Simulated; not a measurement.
# Molecular dynamics, with input and output: BNH₂IF (part 1 of 4)

The run: molecular dynamics of BNH₂IF, SMILES NB(F)I. Method and program: RHF/def2-SVP.

It belongs to a series of runs on one base structure; here: dynamics from the start.

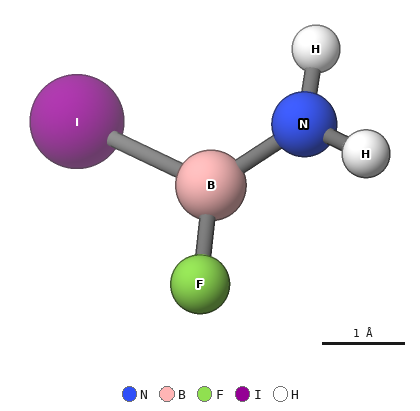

*The input geometry (ball-and-stick view, seen at a tilt).*

Bond lengths as drawn: B–F 1.31 Å, B–I 2.17 Å, B–N 1.38 Å and H–N 1.00 Å.

Input file:
```yaml
crystal:
  periodic: [false, false, false]
  atoms:
    - { symbol: "N", position_ang: [0.025702, 0.748853, 0.335039] }
    - { symbol: B, position_ang: [0.173745, -0.52418, -0.180398] }
    - { symbol: F, position_ang: [1.330132, -1.147227, -0.127456] }
    - { symbol: I, position_ang: [-1.493464, -1.562766, -1.105616] }
    - { symbol: H, position_ang: [0.794979, 1.226299, 0.761535] }
    - { symbol: H, position_ang: [-0.831084, 1.25901, 0.316895] }
basis:
  gaussian: { orbitals: def2-SVP }
hamiltonian:
  xc: hf
md:
  timestep: 1.0
  n_steps: 500
  ensemble: nve
  temperature: 1000.0
  initial_velocities: maxwell_boltzmann
  seed: 244031
scf:
  lower_state_search: "off"
```

Machine: 1 thread of Arm Neoverse V2, 24 GiB of memory available, shared host.

Launched with:
```bash
dft run input.yaml --threads 1 --pin off --max-ram 2048MiB --backend cpu --events-out ev --progress --plain --runs-dir out
```

What the program printed:
```
Engine: dft, aarch64-unknown-linux-gnu
Functional definition: HF
  exchange = exact_x
  correlation = 0
these checks for a lower state are left out or cut short: stability, starts, cluster_reference, orbital_swaps, neighbouring_geometries, increment
946 factors; integrals over basis functions are off by at most 3.1e-4 eV
mean field evaluation 1: about -12960.7598 eV, gradient 3.3e1 eV
mean field evaluation 2: about -12960.9093 eV, gradient 3.3e1 eV
mean field evaluation 4: about -12963.2669 eV, gradient 2.4e0 eV
mean field evaluation 8: about -12963.2983 eV, gradient 2.0e-1 eV
mean field -12963.29845282 eV, -476.3924313019 hartree, gradient 2.6e-6 eV, S^2 0.000000; 0 other end points of the search recorded, 0 dependent functions left out
the calculation of the forces begins
reference -12963.29845282 eV, -476.3924313019 hartree; 24, 24 occupied and 54, 54 virtual orbitals, 946 factors
md step     0: t =     0.00 fs  T =  1000.0 K  F+E_penalty+E_count = -12963.29845282 eV  E_kin = 0.517040 eV  conserved = -12962.78141283 eV  (25 SCF iters)
these checks for a lower state are left out or cut short: stability, starts, cluster_reference, orbital_swaps, neighbouring_geometries, increment
946 factors; integrals over basis functions are off by at most 2.9e-4 eV
mean field evaluation 16: about -12962.8367 eV, gradient 6.4e-2 eV
mean field -12963.06430393 eV, -476.3838264890 hartree, gradient 3.8e-6 eV, S^2 0.000000; 0 other end points of the search recorded, 0 dependent functions left out
the calculation of the forces begins
reference -12963.06430393 eV, -476.3838264890 hartree; 24, 24 occupied and 54, 54 virtual orbitals, 946 factors
md step     1: t =     1.00 fs  T =   591.3 K  F+E_penalty+E_count = -12963.06430393 eV  E_kin = 0.305715 eV  conserved = -12962.75858855 eV  (26 SCF iters)
[... from here on the SCF iterations and repeated set-up lines of each step are left out, up to the last step ...]
md step     2: t =     2.00 fs  T =   259.7 K  F+E_penalty+E_count = -12962.84886366 eV  E_kin = 0.134278 eV  conserved = -12962.71458570 eV  (27 SCF iters)
md step     3: t =     3.00 fs  T =   712.7 K  F+E_penalty+E_count = -12963.14402901 eV  E_kin = 0.368517 eV  conserved = -12962.77551226 eV  (27 SCF iters)
md step     4: t =     4.00 fs  T =   851.5 K  F+E_penalty+E_count = -12963.21086698 eV  E_kin = 0.440270 eV  conserved = -12962.77059682 eV  (27 SCF iters)
md step     5: t =     5.00 fs  T =   453.3 K  F+E_penalty+E_count = -12962.97911026 eV  E_kin = 0.234349 eV  conserved = -12962.74476169 eV  (28 SCF iters)
md step     6: t =     6.00 fs  T =   144.4 K  F+E_penalty+E_count = -12962.80770278 eV  E_kin = 0.074682 eV  conserved = -12962.73302128 eV  (28 SCF iters)
md step     7: t =     7.00 fs  T =   286.6 K  F+E_penalty+E_count = -12962.88547113 eV  E_kin = 0.148171 eV  conserved = -12962.73729966 eV  (29 SCF iters)
md step     8: t =     8.00 fs  T =   737.1 K  F+E_penalty+E_count = -12963.14031554 eV  E_kin = 0.381109 eV  conserved = -12962.75920652 eV  (27 SCF iters)
md step     9: t =     9.00 fs  T =   883.0 K  F+E_penalty+E_count = -12963.24012209 eV  E_kin = 0.456532 eV  conserved = -12962.78359028 eV  (26 SCF iters)
md step    10: t =    10.00 fs  T =   383.9 K  F+E_penalty+E_count = -12962.93813295 eV  E_kin = 0.198515 eV  conserved = -12962.73961840 eV  (26 SCF iters)
md step    11: t =    11.00 fs  T =   286.4 K  F+E_penalty+E_count = -12962.87659194 eV  E_kin = 0.148080 eV  conserved = -12962.72851184 eV  (28 SCF iters)
md step    12: t =    12.00 fs  T =   775.5 K  F+E_penalty+E_count = -12963.18201216 eV  E_kin = 0.400980 eV  conserved = -12962.78103261 eV  (27 SCF iters)
md step    13: t =    13.00 fs  T =   733.7 K  F+E_penalty+E_count = -12963.14328625 eV  E_kin = 0.379370 eV  conserved = -12962.76391669 eV  (27 SCF iters)
md step    14: t =    14.00 fs  T =   289.2 K  F+E_penalty+E_count = -12962.88933354 eV  E_kin = 0.149552 eV  conserved = -12962.73978155 eV  (27 SCF iters)
md step    15: t =    15.00 fs  T =    82.2 K  F+E_penalty+E_count = -12962.77452421 eV  E_kin = 0.042508 eV  conserved = -12962.73201623 eV  (28 SCF iters)
md step    16: t =    16.00 fs  T =   352.2 K  F+E_penalty+E_count = -12962.92419801 eV  E_kin = 0.182116 eV  conserved = -12962.74208232 eV  (27 SCF iters)
md step    17: t =    17.00 fs  T =   785.3 K  F+E_penalty+E_count = -12963.17501892 eV  E_kin = 0.406020 eV  conserved = -12962.76899912 eV  (27 SCF iters)
md step    18: t =    18.00 fs  T =   711.1 K  F+E_penalty+E_count = -12963.14593314 eV  E_kin = 0.367665 eV  conserved = -12962.77826771 eV  (26 SCF iters)
md step    19: t =    19.00 fs  T =   221.4 K  F+E_penalty+E_count = -12962.83366629 eV  E_kin = 0.114471 eV  conserved = -12962.71919537 eV  (27 SCF iters)
md step    20: t =    20.00 fs  T =   420.1 K  F+E_penalty+E_count = -12962.96897756 eV  E_kin = 0.217223 eV  conserved = -12962.75175435 eV  (27 SCF iters)
md step    21: t =    21.00 fs  T =   809.0 K  F+E_penalty+E_count = -12963.19751846 eV  E_kin = 0.418299 eV  conserved = -12962.77921951 eV  (27 SCF iters)
md step    22: t =    22.00 fs  T =   575.9 K  F+E_penalty+E_count = -12963.05266546 eV  E_kin = 0.297747 eV  conserved = -12962.75491825 eV  (28 SCF iters)
md step    23: t =    23.00 fs  T =   153.7 K  F+E_penalty+E_count = -12962.81580541 eV  E_kin = 0.079474 eV  conserved = -12962.73633158 eV  (28 SCF iters)
md step    24: t =    24.00 fs  T =    76.7 K  F+E_penalty+E_count = -12962.77330417 eV  E_kin = 0.039657 eV  conserved = -12962.73364681 eV  (29 SCF iters)
md step    25: t =    25.00 fs  T =   427.0 K  F+E_penalty+E_count = -12962.96833971 eV  E_kin = 0.220792 eV  conserved = -12962.74754811 eV  (28 SCF iters)
md step    26: t =    26.00 fs  T =   782.3 K  F+E_penalty+E_count = -12963.17918842 eV  E_kin = 0.404463 eV  conserved = -12962.77472577 eV  (28 SCF iters)
md step    27: t =    27.00 fs  T =   543.2 K  F+E_penalty+E_count = -12963.04865596 eV  E_kin = 0.280834 eV  conserved = -12962.76782200 eV  (26 SCF iters)
md step    28: t =    28.00 fs  T =   161.7 K  F+E_penalty+E_count = -12962.79759277 eV  E_kin = 0.083582 eV  conserved = -12962.71401067 eV  (27 SCF iters)
md step    29: t =    29.00 fs  T =   550.6 K  F+E_penalty+E_count = -12963.05052809 eV  E_kin = 0.284681 eV  conserved = -12962.76584704 eV  (27 SCF iters)
md step    30: t =    30.00 fs  T =   835.8 K  F+E_penalty+E_count = -12963.20833494 eV  E_kin = 0.432130 eV  conserved = -12962.77620456 eV  (27 SCF iters)
md step    31: t =    31.00 fs  T =   501.8 K  F+E_penalty+E_count = -12963.00913708 eV  E_kin = 0.259475 eV  conserved = -12962.74966184 eV  (27 SCF iters)
md step    32: t =    32.00 fs  T =   125.4 K  F+E_penalty+E_count = -12962.79870258 eV  E_kin = 0.064815 eV  conserved = -12962.73388759 eV  (28 SCF iters)
md step    33: t =    33.00 fs  T =   173.7 K  F+E_penalty+E_count = -12962.82520814 eV  E_kin = 0.089787 eV  conserved = -12962.73542112 eV  (29 SCF iters)
md step    34: t =    34.00 fs  T =   593.7 K  F+E_penalty+E_count = -12963.06217911 eV  E_kin = 0.306943 eV  conserved = -12962.75523570 eV  (27 SCF iters)
md step    35: t =    35.00 fs  T =   818.6 K  F+E_penalty+E_count = -12963.20476396 eV  E_kin = 0.423231 eV  conserved = -12962.78153261 eV  (26 SCF iters)
md step    36: t =    36.00 fs  T =   392.8 K  F+E_penalty+E_count = -12962.95265505 eV  E_kin = 0.203117 eV  conserved = -12962.74953801 eV  (26 SCF iters)
md step    37: t =    37.00 fs  T =   207.3 K  F+E_penalty+E_count = -12962.82703436 eV  E_kin = 0.107168 eV  conserved = -12962.71986652 eV  (27 SCF iters)
md step    38: t =    38.00 fs  T =   722.2 K  F+E_penalty+E_count = -12963.15297013 eV  E_kin = 0.373393 eV  conserved = -12962.77957672 eV  (27 SCF iters)
md step    39: t =    39.00 fs  T =   790.1 K  F+E_penalty+E_count = -12963.17694590 eV  E_kin = 0.408537 eV  conserved = -12962.76840923 eV  (27 SCF iters)
md step    40: t =    40.00 fs  T =   354.3 K  F+E_penalty+E_count = -12962.92544496 eV  E_kin = 0.183192 eV  conserved = -12962.74225253 eV  (28 SCF iters)
md step    41: t =    41.00 fs  T =    75.5 K  F+E_penalty+E_count = -12962.77141900 eV  E_kin = 0.039027 eV  conserved = -12962.73239201 eV  (29 SCF iters)
md step    42: t =    42.00 fs  T =   262.7 K  F+E_penalty+E_count = -12962.87525696 eV  E_kin = 0.135840 eV  conserved = -12962.73941746 eV  (29 SCF iters)
md step    43: t =    43.00 fs  T =   694.1 K  F+E_penalty+E_count = -12963.12203940 eV  E_kin = 0.358871 eV  conserved = -12962.76316878 eV  (27 SCF iters)
md step    44: t =    44.00 fs  T =   735.5 K  F+E_penalty+E_count = -12963.16172833 eV  E_kin = 0.380285 eV  conserved = -12962.78144363 eV  (26 SCF iters)
md step    45: t =    45.00 fs  T =   234.3 K  F+E_penalty+E_count = -12962.85025247 eV  E_kin = 0.121163 eV  conserved = -12962.72908919 eV  (26 SCF iters)
md step    46: t =    46.00 fs  T =   316.1 K  F+E_penalty+E_count = -12962.90047524 eV  E_kin = 0.163418 eV  conserved = -12962.73705747 eV  (28 SCF iters)
md step    47: t =    47.00 fs  T =   850.6 K  F+E_penalty+E_count = -12963.22312103 eV  E_kin = 0.439787 eV  conserved = -12962.78333357 eV  (27 SCF iters)
md step    48: t =    48.00 fs  T =   753.6 K  F+E_penalty+E_count = -12963.15106856 eV  E_kin = 0.389657 eV  conserved = -12962.76141132 eV  (27 SCF iters)
md step    49: t =    49.00 fs  T =   305.7 K  F+E_penalty+E_count = -12962.89625749 eV  E_kin = 0.158034 eV  conserved = -12962.73822353 eV  (27 SCF iters)
md step    50: t =    50.00 fs  T =   143.3 K  F+E_penalty+E_count = -12962.80660958 eV  E_kin = 0.074067 eV  conserved = -12962.73254286 eV  (28 SCF iters)
md step    51: t =    51.00 fs  T =   444.9 K  F+E_penalty+E_count = -12962.97478678 eV  E_kin = 0.230046 eV  conserved = -12962.74474060 eV  (27 SCF iters)
md step    52: t =    52.00 fs  T =   836.5 K  F+E_penalty+E_count = -12963.20479565 eV  E_kin = 0.432497 eV  conserved = -12962.77229844 eV  (27 SCF iters)
md step    53: t =    53.00 fs  T =   662.0 K  F+E_penalty+E_count = -12963.11749933 eV  E_kin = 0.342284 eV  conserved = -12962.77521555 eV  (26 SCF iters)
md step    54: t =    54.00 fs  T =   185.9 K  F+E_penalty+E_count = -12962.80963593 eV  E_kin = 0.096126 eV  conserved = -12962.71350978 eV  (27 SCF iters)
md step    55: t =    55.00 fs  T =   525.0 K  F+E_penalty+E_count = -12963.02993679 eV  E_kin = 0.271442 eV  conserved = -12962.75849516 eV  (27 SCF iters)
md step    56: t =    56.00 fs  T =   946.7 K  F+E_penalty+E_count = -12963.27112745 eV  E_kin = 0.489497 eV  conserved = -12962.78163071 eV  (27 SCF iters)
md step    57: t =    57.00 fs  T =   673.1 K  F+E_penalty+E_count = -12963.10117260 eV  E_kin = 0.348038 eV  conserved = -12962.75313488 eV  (27 SCF iters)
md step    58: t =    58.00 fs  T =   254.6 K  F+E_penalty+E_count = -12962.86659388 eV  E_kin = 0.131627 eV  conserved = -12962.73496680 eV  (28 SCF iters)
md step    59: t =    59.00 fs  T =   226.3 K  F+E_penalty+E_count = -12962.85172430 eV  E_kin = 0.116998 eV  conserved = -12962.73472621 eV  (29 SCF iters)
md step    60: t =    60.00 fs  T =   600.8 K  F+E_penalty+E_count = -12963.06189525 eV  E_kin = 0.310655 eV  conserved = -12962.75124021 eV  (27 SCF iters)
md step    61: t =    61.00 fs  T =   888.9 K  F+E_penalty+E_count = -12963.23763996 eV  E_kin = 0.459596 eV  conserved = -12962.77804427 eV  (26 SCF iters)
md step    62: t =    62.00 fs  T =   532.8 K  F+E_penalty+E_count = -12963.03897810 eV  E_kin = 0.275494 eV  conserved = -12962.76348398 eV  (26 SCF iters)
md step    63: t =    63.00 fs  T =   170.4 K  F+E_penalty+E_count = -12962.79862778 eV  E_kin = 0.088079 eV  conserved = -12962.71054890 eV  (27 SCF iters)
md step    64: t =    64.00 fs  T =   666.1 K  F+E_penalty+E_count = -12963.11700996 eV  E_kin = 0.344400 eV  conserved = -12962.77260999 eV  (27 SCF iters)
md step    65: t =    65.00 fs  T =   942.7 K  F+E_penalty+E_count = -12963.26368823 eV  E_kin = 0.487423 eV  conserved = -12962.77626538 eV  (27 SCF iters)
md step    66: t =    66.00 fs  T =   576.8 K  F+E_penalty+E_count = -12963.04578298 eV  E_kin = 0.298246 eV  conserved = -12962.74753748 eV  (27 SCF iters)
md step    67: t =    67.00 fs  T =   221.8 K  F+E_penalty+E_count = -12962.84814480 eV  E_kin = 0.114654 eV  conserved = -12962.73349116 eV  (28 SCF iters)
md step    68: t =    68.00 fs  T =   307.6 K  F+E_penalty+E_count = -12962.89592453 eV  E_kin = 0.159035 eV  conserved = -12962.73688993 eV  (28 SCF iters)
md step    69: t =    69.00 fs  T =   727.3 K  F+E_penalty+E_count = -12963.13357851 eV  E_kin = 0.376048 eV  conserved = -12962.75753011 eV  (27 SCF iters)
md step    70: t =    70.00 fs  T =   892.0 K  F+E_penalty+E_count = -12963.24453338 eV  E_kin = 0.461209 eV  conserved = -12962.78332481 eV  (26 SCF iters)
md step    71: t =    71.00 fs  T =   375.5 K  F+E_penalty+E_count = -12962.94229828 eV  E_kin = 0.194132 eV  conserved = -12962.74816653 eV  (26 SCF iters)
md step    72: t =    72.00 fs  T =   163.4 K  F+E_penalty+E_count = -12962.80237428 eV  E_kin = 0.084508 eV  conserved = -12962.71786671 eV  (27 SCF iters)
md step    73: t =    73.00 fs  T =   715.7 K  F+E_penalty+E_count = -12963.15227094 eV  E_kin = 0.370026 eV  conserved = -12962.78224456 eV  (27 SCF iters)
md step    74: t =    74.00 fs  T =   788.6 K  F+E_penalty+E_count = -12963.17600859 eV  E_kin = 0.407749 eV  conserved = -12962.76825924 eV  (27 SCF iters)
md step    75: t =    75.00 fs  T =   357.7 K  F+E_penalty+E_count = -12962.92611666 eV  E_kin = 0.184961 eV  conserved = -12962.74115549 eV  (27 SCF iters)
md step    76: t =    76.00 fs  T =   113.9 K  F+E_penalty+E_count = -12962.79128138 eV  E_kin = 0.058871 eV  conserved = -12962.73241003 eV  (28 SCF iters)
md step    77: t =    77.00 fs  T =   338.1 K  F+E_penalty+E_count = -12962.91582650 eV  E_kin = 0.174827 eV  conserved = -12962.74099984 eV  (27 SCF iters)
md step    78: t =    78.00 fs  T =   765.0 K  F+E_penalty+E_count = -12963.16101726 eV  E_kin = 0.395552 eV  conserved = -12962.76546539 eV  (27 SCF iters)
md step    79: t =    79.00 fs  T =   745.8 K  F+E_penalty+E_count = -12963.16790989 eV  E_kin = 0.385587 eV  conserved = -12962.78232262 eV  (26 SCF iters)
md step    80: t =    80.00 fs  T =   177.8 K  F+E_penalty+E_count = -12962.81834906 eV  E_kin = 0.091907 eV  conserved = -12962.72644218 eV  (26 SCF iters)
md step    81: t =    81.00 fs  T =   245.2 K  F+E_penalty+E_count = -12962.86579877 eV  E_kin = 0.126792 eV  conserved = -12962.73900655 eV  (28 SCF iters)
md step    82: t =    82.00 fs  T =   752.7 K  F+E_penalty+E_count = -12963.17245114 eV  E_kin = 0.389186 eV  conserved = -12962.78326466 eV  (27 SCF iters)
md step    83: t =    83.00 fs  T =   627.2 K  F+E_penalty+E_count = -12963.08315244 eV  E_kin = 0.324267 eV  conserved = -12962.75888504 eV  (27 SCF iters)
md step    84: t =    84.00 fs  T =   206.5 K  F+E_penalty+E_count = -12962.84404032 eV  E_kin = 0.106768 eV  conserved = -12962.73727216 eV  (27 SCF iters)
md step    85: t =    85.00 fs  T =    97.4 K  F+E_penalty+E_count = -12962.78342467 eV  E_kin = 0.050339 eV  conserved = -12962.73308614 eV  (28 SCF iters)
md step    86: t =    86.00 fs  T =   436.3 K  F+E_penalty+E_count = -12962.97108916 eV  E_kin = 0.225593 eV  conserved = -12962.74549638 eV  (27 SCF iters)
md step    87: t =    87.00 fs  T =   838.5 K  F+E_penalty+E_count = -12963.20655795 eV  E_kin = 0.433544 eV  conserved = -12962.77301431 eV  (27 SCF iters)
md step    88: t =    88.00 fs  T =   645.0 K  F+E_penalty+E_count = -12963.10997104 eV  E_kin = 0.333485 eV  conserved = -12962.77648575 eV  (26 SCF iters)
md step    89: t =    89.00 fs  T =   128.2 K  F+E_penalty+E_count = -12962.77893367 eV  E_kin = 0.066266 eV  conserved = -12962.71266749 eV  (27 SCF iters)
md step    90: t =    90.00 fs  T =   427.5 K  F+E_penalty+E_count = -12962.98094125 eV  E_kin = 0.221042 eV  conserved = -12962.75989929 eV  (27 SCF iters)
md step    91: t =    91.00 fs  T =   796.2 K  F+E_penalty+E_count = -12963.19135962 eV  E_kin = 0.411645 eV  conserved = -12962.77971455 eV  (27 SCF iters)
md step    92: t =    92.00 fs  T =   505.2 K  F+E_penalty+E_count = -12963.01251081 eV  E_kin = 0.261203 eV  conserved = -12962.75130748 eV  (27 SCF iters)
md step    93: t =    93.00 fs  T =   116.5 K  F+E_penalty+E_count = -12962.79463038 eV  E_kin = 0.060234 eV  conserved = -12962.73439599 eV  (27 SCF iters)
md step    94: t =    94.00 fs  T =   133.3 K  F+E_penalty+E_count = -12962.80386658 eV  E_kin = 0.068925 eV  conserved = -12962.73494161 eV  (28 SCF iters)
md step    95: t =    95.00 fs  T =   544.0 K  F+E_penalty+E_count = -12963.03291553 eV  E_kin = 0.281252 eV  conserved = -12962.75166331 eV  (27 SCF iters)
md step    96: t =    96.00 fs  T =   854.1 K  F+E_penalty+E_count = -12963.21958508 eV  E_kin = 0.441586 eV  conserved = -12962.77799925 eV  (26 SCF iters)
md step    97: t =    97.00 fs  T =   519.4 K  F+E_penalty+E_count = -12963.03129792 eV  E_kin = 0.268540 eV  conserved = -12962.76275756 eV  (26 SCF iters)
md step    98: t =    98.00 fs  T =   175.6 K  F+E_penalty+E_count = -12962.80374584 eV  E_kin = 0.090769 eV  conserved = -12962.71297701 eV  (27 SCF iters)
md step    99: t =    99.00 fs  T =   625.8 K  F+E_penalty+E_count = -12963.09676259 eV  E_kin = 0.323559 eV  conserved = -12962.77320406 eV  (27 SCF iters)
md step   100: t =   100.00 fs  T =   829.6 K  F+E_penalty+E_count = -12963.20179646 eV  E_kin = 0.428918 eV  conserved = -12962.77287825 eV  (27 SCF iters)
md step   101: t =   101.00 fs  T =   456.0 K  F+E_penalty+E_count = -12962.98130290 eV  E_kin = 0.235775 eV  conserved = -12962.74552817 eV  (27 SCF iters)
md step   102: t =   102.00 fs  T =   140.3 K  F+E_penalty+E_count = -12962.80594128 eV  E_kin = 0.072520 eV  conserved = -12962.73342091 eV  (27 SCF iters)
md step   103: t =   103.00 fs  T =   259.8 K  F+E_penalty+E_count = -12962.87169189 eV  E_kin = 0.134305 eV  conserved = -12962.73738699 eV  (28 SCF iters)
md step   104: t =   104.00 fs  T =   690.6 K  F+E_penalty+E_count = -12963.11408979 eV  E_kin = 0.357049 eV  conserved = -12962.75704083 eV  (27 SCF iters)
md step   105: t =   105.00 fs  T =   871.7 K  F+E_penalty+E_count = -12963.23192644 eV  E_kin = 0.450721 eV  conserved = -12962.78120561 eV  (26 SCF iters)
md step   106: t =   106.00 fs  T =   419.7 K  F+E_penalty+E_count = -12962.96282662 eV  E_kin = 0.216986 eV  conserved = -12962.74584052 eV  (26 SCF iters)
md step   107: t =   107.00 fs  T =   278.3 K  F+E_penalty+E_count = -12962.86684014 eV  E_kin = 0.143880 eV  conserved = -12962.72295974 eV  (27 SCF iters)
md step   108: t =   108.00 fs  T =   782.5 K  F+E_penalty+E_count = -12963.18620483 eV  E_kin = 0.404592 eV  conserved = -12962.78161279 eV  (27 SCF iters)
md step   109: t =   109.00 fs  T =   780.4 K  F+E_penalty+E_count = -12963.16857596 eV  E_kin = 0.403498 eV  conserved = -12962.76507773 eV  (27 SCF iters)
md step   110: t =   110.00 fs  T =   343.1 K  F+E_penalty+E_count = -12962.91717591 eV  E_kin = 0.177421 eV  conserved = -12962.73975469 eV  (27 SCF iters)
md step   111: t =   111.00 fs  T =   131.3 K  F+E_penalty+E_count = -12962.80027909 eV  E_kin = 0.067881 eV  conserved = -12962.73239779 eV  (28 SCF iters)
md step   112: t =   112.00 fs  T =   383.1 K  F+E_penalty+E_count = -12962.93984351 eV  E_kin = 0.198071 eV  conserved = -12962.74177301 eV  (27 SCF iters)
md step   113: t =   113.00 fs  T =   809.3 K  F+E_penalty+E_count = -12963.18470056 eV  E_kin = 0.418443 eV  conserved = -12962.76625792 eV  (27 SCF iters)
md step   114: t =   114.00 fs  T =   775.1 K  F+E_penalty+E_count = -12963.18051608 eV  E_kin = 0.400779 eV  conserved = -12962.77973661 eV  (26 SCF iters)
md step   115: t =   115.00 fs  T =   274.4 K  F+E_penalty+E_count = -12962.86413831 eV  E_kin = 0.141871 eV  conserved = -12962.72226739 eV  (27 SCF iters)
md step   116: t =   116.00 fs  T =   443.8 K  F+E_penalty+E_count = -12962.97682163 eV  E_kin = 0.229476 eV  conserved = -12962.74734540 eV  (28 SCF iters)
md step   117: t =   117.00 fs  T =   892.8 K  F+E_penalty+E_count = -12963.24360912 eV  E_kin = 0.461614 eV  conserved = -12962.78199478 eV  (27 SCF iters)
md step   118: t =   118.00 fs  T =   689.2 K  F+E_penalty+E_count = -12963.11188200 eV  E_kin = 0.356343 eV  conserved = -12962.75553942 eV  (27 SCF iters)
md step   119: t =   119.00 fs  T =   267.5 K  F+E_penalty+E_count = -12962.87466821 eV  E_kin = 0.138331 eV  conserved = -12962.73633753 eV  (28 SCF iters)
md step   120: t =   120.00 fs  T =   183.0 K  F+E_penalty+E_count = -12962.82858701 eV  E_kin = 0.094641 eV  conserved = -12962.73394586 eV  (29 SCF iters)
md step   121: t =   121.00 fs  T =   519.0 K  F+E_penalty+E_count = -12963.01496912 eV  E_kin = 0.268319 eV  conserved = -12962.74665020 eV  (28 SCF iters)
```

The run behind this (6 atoms in its input) needed 9.2 min of wall time on one thread of Arm Neoverse V2. The machine was shared, and the program was a development build.
